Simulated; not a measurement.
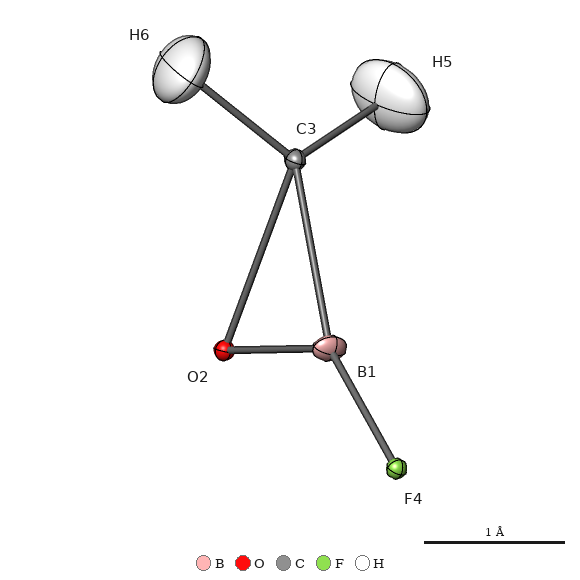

Displacement ellipsoids at the 50 % level, enlarged 1.5 times, from the internal vibrations of the free molecule (harmonic, no overall translation or rotation; no half-axis is drawn under 0.075 Å). Vibrations computed with RKS PBE0-D4/def2-TZVP. Temperature: 298 K.

List U_eq and the three principal root-mean-square amplitudes for each kind of atom.

```csv
atom,U_eq (Å²),rms amplitudes (Å)
B1,0.0021,"0.029, 0.045, 0.058"
O2,0.00071,"0.010, 0.028, 0.035"
C3,0.0010,"0.019, 0.033, 0.040"
F4,0.00057,"0.019, 0.025, 0.027"
"H5, H6",0.0133,"0.073, 0.113, 0.148"
```

Timing: the PBE0-D4/def2-TZVP vibrational analysis behind this (6 atoms in its input) took 34 s (wall time) on 2 threads of Intel Xeon Platinum 8488C. The host was shared with other jobs. The program was a development build.
